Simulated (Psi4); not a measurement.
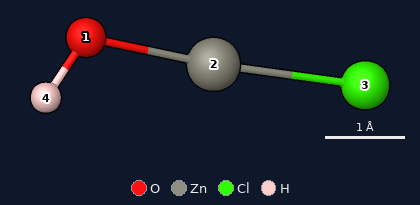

Fig. 1: The structure as given in the input (ball-and-stick view, seen at a tilt; atoms are numbered from 1 in the order of the input). Sticks mark near contacts. Bond lengths as drawn: Cl–Zn 2.08 Å, H–O 0.96 Å and O–Zn 1.77 Å.

**Single-point calculation of ZnHClO**

The run: single-point calculation of ZnHClO, SMILES [OH][Zn][Cl]. Method and program: MP2/6-31G**, RHF (Psi4 1.11).

The geometry comes from this level: PBE0-D4/def2-TZVP.

**Input (job.py)**
```python
import psi4

psi4.set_memory(1600000000)
psi4.set_num_threads(1)
psi4.set_output_file('clhozn.out', False)

with open('clhozn.xyz') as f:
    atoms = ''.join(f.readlines()[2:])
geom = psi4.geometry('0 1\n' + atoms + '')

options = {'scf_type': 'disk_df', 'mp2_type': 'df'}
psi4.set_options(options)

energy_value = psi4.energy("mp2/6-31G**", molecule=geom)
print(f'mp2/6-31G** energy: {energy_value:.10f} Eh')
for k, v in sorted(psi4.core.scalar_variables().items()):
    print(f'{k:45s} {v:18.10f}')
```

**File clhozn.xyz**
```
4
ClHOZn
O     -0.716000     0.885400    -0.620700
Zn     0.441300    -0.155500     0.214300
Cl     1.897200    -1.276500     1.196100
H     -1.567100     0.486300    -0.810000
```

Run on 1 thread of Intel Xeon @ 2.50GHz (Skylake/Cascade Lake), 16 GiB of memory available, shared host.

Launched with:
```bash
python job.py
```

**Log**
```
Psi4 1.11 release

   => Loading Basis Set <=

    Name: 6-31G**
    Role: ORBITAL
    Keyword: BASIS

         ---------------------------------------------------------
                                   SCF
                              RHF Reference
                        1 Threads,   1525 MiB Core
         ---------------------------------------------------------

  ==> Geometry <==

    Molecular point group: c1
    Full point group: C1

    Geometry (in Angstrom), charge = 0, multiplicity = 1:

       Center              X                  Y                   Z               Mass
    ------------   -----------------  -----------------  -----------------  -----------------
         O           -1.419387400117     1.229890650036    -1.007081314137    15.994914619570
         ZN          -0.262087400117     0.188990650036    -0.172081314137    63.929142010000
         CL           1.193812599883    -0.932009349964     0.809718685863    34.968852682000
         H           -2.270487400117     0.830790650036    -1.196381314137     1.007825032230

  Running in c1 symmetry.

  Rotational constants: A =     23.81400  B =      0.08827  C =      0.08795 [cm^-1]
  Rotational constants: A = 713925.79312  B =   2646.32155  C =   2636.54861 [MHz]
  Nuclear repulsion =  233.393095303197157

  Charge       = 0
  Multiplicity = 1
  Electrons    = 56
  Nalpha       = 28
  Nbeta        = 28

  ==> Algorithm <==

  SCF Algorithm Type is DISK_DF.
  DIIS enabled.
  MOM disabled.
  Fractional occupation disabled.
  Guess Type is SAD.
  Energy threshold   = 1.00e-08
  Density threshold  = 1.00e-08
  Integral threshold = 1.00e-12

  ==> Primary Basis <==

  Basis Set: 6-31G**
    Blend: 6-31G**
    Number of shells: 29
    Number of basis functions: 78
    Number of Cartesian functions: 78
    Spherical Harmonics?: false
    Max angular momentum: 3

   => Loading Basis Set <=

    Name: (6-31G** AUX)
    Role: JKFIT
    Keyword: DF_BASIS_SCF

  ==> Integral Setup <==

  ==> DiskDFJK: Density-Fitted J/K Matrices <==

    J tasked:                  Yes
    K tasked:                  Yes
    wK tasked:                  No
    Integrals threads:           1
    Memory [MiB]:             1144
    Algorithm:                Core
    Integral Cache:           NONE
    Schwarz Cutoff:          1E-12
    Fitting Condition:       1E-10

   => Auxiliary Basis Set <=

  Basis Set: (6-31G** AUX)
    Blend: CC-PVDZ-JKFIT + DEF2-UNIVERSAL-JKFIT
    Number of shells: 127
    Number of basis functions: 613
    Number of Cartesian functions: 613
    Spherical Harmonics?: false
    Max angular momentum: 6

  Minimum eigenvalue in the overlap matrix is 1.0820499934E-03.
  Reciprocal condition number of the overlap matrix is 2.0649777851E-04.
    Using symmetric orthogonalization.

  ==> Pre-Iterations <==

  SCF Guess: Superposition of Atomic Densities via on-the-fly atomic UHF (no occupation information).

   -------------------------
    Irrep   Nso     Nmo
   -------------------------
     A         78      78
   -------------------------
    Total      78      78
   -------------------------

  ==> Iterations <==

                           Total Energy        Delta E     RMS |[F,P]|

   @DF-RHF iter SAD: -2308.41438514061520   -2.30841e+03   0.00000e+00
   @DF-RHF iter   1: -2310.68713599995681   -2.27275e+00   3.73263e-02 DIIS/ADIIS
   @DF-RHF iter   2: -2281.94250012027624    2.87446e+01   1.02580e-01 ADIIS
   @DF-RHF iter   3: -2311.81834708356882   -2.98758e+01   2.62220e-02 DIIS/ADIIS
   @DF-RHF iter   4: -2312.49070536488216   -6.72358e-01   2.09412e-03 DIIS/ADIIS
   @DF-RHF iter   5: -2312.49808984306810   -7.38448e-03   3.53496e-04 DIIS/ADIIS
   @DF-RHF iter   6: -2312.49877398225544   -6.84139e-04   1.68261e-04 DIIS/ADIIS
   @DF-RHF iter   7: -2312.49893258807424   -1.58606e-04   5.51049e-05 DIIS
   @DF-RHF iter   8: -2312.49895001933191   -1.74313e-05   2.14603e-05 DIIS
   @DF-RHF iter   9: -2312.49895173458253   -1.71525e-06   4.06606e-06 DIIS
   @DF-RHF iter  10: -2312.49895183687568   -1.02293e-07   1.74060e-06 DIIS
   @DF-RHF iter  11: -2312.49895184953539   -1.26597e-08   3.10805e-07 DIIS
   @DF-RHF iter  12: -2312.49895185062405   -1.08867e-09   9.07819e-08 DIIS
   @DF-RHF iter  13: -2312.49895185072410   -1.00044e-10   2.10276e-08 DIIS
   @DF-RHF iter  14: -2312.49895185072819   -4.09273e-12   7.28575e-09 DIIS
  Energy and wave function converged.

  ==> Post-Iterations <==

    Orbital Energies [Eh]
    ---------------------

    Doubly Occupied:

       1A   -353.350094     2A   -104.795028     3A    -44.428875
       4A    -38.997590     5A    -38.997291     6A    -38.993362
       7A    -20.536918     8A    -10.530373     9A     -7.999176
      10A     -7.996953    11A     -7.996932    12A     -5.694034
      13A     -3.901168    14A     -3.900478    15A     -3.898988
      16A     -1.279535    17A     -1.064051    18A     -0.829869
      19A     -0.828040    20A     -0.826464    21A     -0.826427
      22A     -0.811924    23A     -0.616276    24A     -0.504219
      25A     -0.480447    26A     -0.473598    27A     -0.449718
      28A     -0.446111

    Virtual:

      29A      0.052558    30A      0.082547    31A      0.086870
      32A      0.153321    33A      0.267694    34A      0.281904
      35A      0.291390    36A      0.335894    37A      0.560172
      38A      0.673465    39A      0.684799    40A      0.686331
      41A      0.792984    42A      1.105275    43A      1.146023
      44A      1.158253    45A      1.168656    46A      1.168661
      47A      1.228753    48A      1.254368    49A      1.256472
      50A      1.380889    51A      1.404554    52A      1.557042
      53A      1.558839    54A      1.607888    55A      1.737656
      56A      1.836378    57A      1.936454    58A      1.993081
      59A      2.313293    60A      2.415999    61A      2.416402
      62A      2.514032    63A      2.526984    64A      2.552115
      65A      2.583336    66A      2.583345    67A      2.589120
      68A      2.635768    69A      2.799615    70A      2.857858
      71A      2.924077    72A      3.041563    73A      3.226596
      74A      3.619120    75A      3.881532    76A      4.300265
      77A      4.755651    78A     48.488829

    Final Occupation by Irrep:
              A
    DOCC [    28 ]
    NA   [    28 ]
    NB   [    28 ]

  @DF-RHF Final Energy: -2312.49895185072819

   => Energetics <=

    Nuclear Repulsion Energy =            233.3930953031971569
    One-Electron Energy =               -3688.8762094364765289
    Two-Electron Energy =                1142.9841622825510967
    Total Energy =                      -2312.4989518507281900

Computation Completed

Properties will be evaluated at   0.000000,   0.000000,   0.000000 [a0]

Properties computed using the SCF density matrix

 Multipole Moments:

 ------------------------------------------------------------------------------------
     Multipole            Electronic (a.u.)      Nuclear  (a.u.)        Total (a.u.)
 ------------------------------------------------------------------------------------

 L = 1.  Multiply by 2.5417464519 to convert [e a0] to [Debye]
 Dipole X            :          1.4284754           -2.2551886           -0.8267131
 Dipole Y            :         -1.1262128            0.9363147           -0.1898981
 Dipole Z            :          0.9726947           -1.2288012           -0.2561065
 Magnitude           :                                                    0.8860623

 ------------------------------------------------------------------------------------

	total time  =          1 seconds =       0.02 minutes

  //>>>>>>>>>>>>>>>>>>>>>>>>>>>>>>>>>>>//
  //               DFMP2               //
  //<<<<<<<<<<<<<<<<<<<<<<<<<<<<<<<<<<<//

   => Loading Basis Set <=

    Name: (6-31G** AUX)
    Role: RIFIT
    Keyword: DF_BASIS_MP2

	 --------------------------------------------------------
	                          DF-MP2
	      2nd-Order Density-Fitted Moller-Plesset Theory
	              RMP2 Wavefunction,   1 Threads

	 --------------------------------------------------------

   => Auxiliary Basis Set <=

  Basis Set: (6-31G** AUX)
    Blend: CC-PVDZ-RI + DEF2-QZVPP-RI
    Number of shells: 110
    Number of basis functions: 462
    Number of Cartesian functions: 647
    Spherical Harmonics?: true
    Max angular momentum: 6

	 --------------------------------------------------------
	                 NBF =    78, NAUX =   462
	 --------------------------------------------------------
	   CLASS    FOCC     OCC    AOCC    AVIR     VIR    FVIR
	   PAIRS       0      28      28      50      50       0
	 --------------------------------------------------------

	-----------------------------------------------------------
	 ==================> DF-MP2 Energies <====================
	-----------------------------------------------------------
	 Reference Energy          =   -2312.4989518507281900 [Eh]
	 Singles Energy            =      -0.0000000000000000 [Eh]
	 Same-Spin Energy          =      -0.2218526621467574 [Eh]
	 Opposite-Spin Energy      =      -0.4890649694809721 [Eh]
	 Correlation Energy        =      -0.7109176316277295 [Eh]
	 Total Energy              =   -2313.2098694823557707 [Eh]
	-----------------------------------------------------------
	 ================> DF-SCS-MP2 Energies <==================
	-----------------------------------------------------------
	 SCS Same-Spin Scale       =       0.3333333333333333 [-]
	 SCS Opposite-Spin Scale   =       1.2000000000000000 [-]
	 SCS Same-Spin Energy      =      -0.0739508873822525 [Eh]
	 SCS Opposite-Spin Energy  =      -0.5868779633771665 [Eh]
	 SCS Correlation Energy    =      -0.6608288507594189 [Eh]
	 SCS Total Energy          =   -2313.1597807014877617 [Eh]
	-----------------------------------------------------------

	total time  =          1 seconds =       0.02 minutes
```

**Standard output**
```
mp2/6-31G** energy: -2313.2098694824 Eh
CURRENT CORRELATION ENERGY                         -0.7109176316
CURRENT ENERGY                                  -2313.2098694824
CURRENT REFERENCE ENERGY                        -2312.4989518507
CUSTOM SCS-MP2 CORRELATION ENERGY                  -0.6608288508
CUSTOM SCS-MP2 TOTAL ENERGY                     -2313.1597807015
DD SOLVATION ENERGY                                 0.0000000000
HF KINETIC ENERGY                                2312.1976321405
HF POTENTIAL ENERGY                             -4624.6965839913
HF TOTAL ENERGY                                 -2312.4989518507
HF VIRIAL RATIO                                     2.0001303175
MP2 CORRELATION ENERGY                             -0.7109176316
MP2 DOUBLES ENERGY                                 -0.7109176316
MP2 OPPOSITE-SPIN CORRELATION ENERGY               -0.4890649695
MP2 SAME-SPIN CORRELATION ENERGY                   -0.2218526621
MP2 SINGLES ENERGY                                 -0.0000000000
MP2 TOTAL ENERGY                                -2313.2098694824
NUCLEAR REPULSION ENERGY                          233.3930953032
ONE-ELECTRON ENERGY                             -3688.8762094365
PCM POLARIZATION ENERGY                             0.0000000000
PE ENERGY                                           0.0000000000
SCF ITERATION ENERGY                            -2312.4989518507
SCF ITERATIONS                                     14.0000000000
SCF TOTAL ENERGY                                -2312.4989518507
SCS-MP2 CORRELATION ENERGY                         -0.6608288508
SCS-MP2 TOTAL ENERGY                            -2313.1597807015
TWO-ELECTRON ENERGY                              1142.9841622826
```

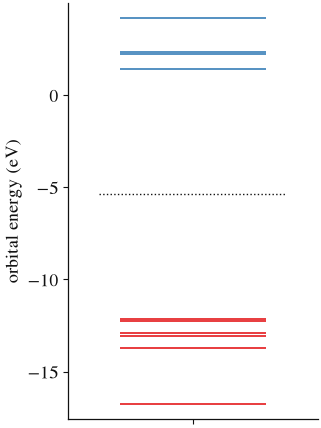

Fig. 2: Orbital energies near the frontier (SCF reference); the dotted line parts filled from empty levels, and levels within 0.02 eV of each other stand side by side. Highest filled −12.14 eV, lowest empty 1.43 eV, 13.57 eV apart.

**Results in brief**

```json
{"quantity": "outcome", "value": "converged"}
{"quantity": "total energy", "value": "−2313.209869 hartree"}
{"quantity": "SCF energy", "value": "−2312.498952 hartree"}
{"quantity": "MP2 energy", "value": "−2313.209869 hartree"}
{"quantity": "correlation energy", "value": "−0.710918 hartree"}
{"quantity": "basis functions", "value": "78"}
{"quantity": "HOMO of the SCF reference", "value": "−12.14 eV"}
{"quantity": "LUMO of the SCF reference", "value": "1.43 eV"}
{"quantity": "wall time", "value": "2.9 s"}
{"quantity": "peak memory", "value": "0.23 GiB"}
```
